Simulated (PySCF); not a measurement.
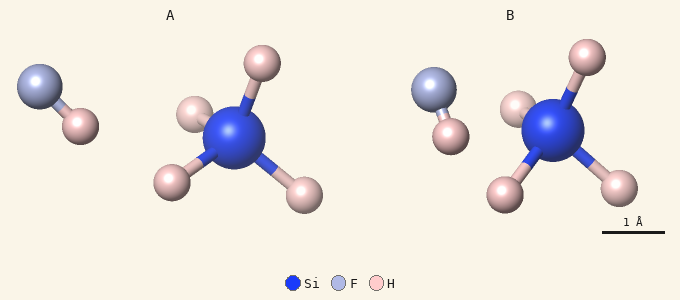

Two geometries of SiH5F (started from a transition state, displaced along its imaginary mode), drawn at one scale. One is the start of a relaxation, the other its converged end. A ball-and-stick model, seen at a tilt.

Level of theory: PySCF 2.14.0, RKS PBE0-D4/def2-TZVP, density fitting. 

**Which geometry has the lower energy?**

Structure A is the relaxed one. The F atom moves most after the best rigid fit: 0.99 Å. By element the largest moves are F 0.99 Å, H 0.55 Å, Si 0.39 Å. Among the contacts that change: F–Si 2.174 → 3.523 Å, H–Si 1.900 → 2.795 Å, F–H 0.821 → 0.925 Å, H–Si 1.546 → 1.495 Å. Bond angles that change, for instance: H–Si–H 90.5° → 107.4°, H–Si–H 117.2° → 108.7°, H–Si–H 107.9° → 110.6°. After 23 geometry steps the energy has fallen by 1.524 eV. The run took 62 s on 4 threads of INTEL XEON PLATINUM 8581C @ 2.10GHz, with other jobs on the host.

Hardware used: 4 threads of Intel Xeon Platinum 8581C. The machine was shared with other jobs.
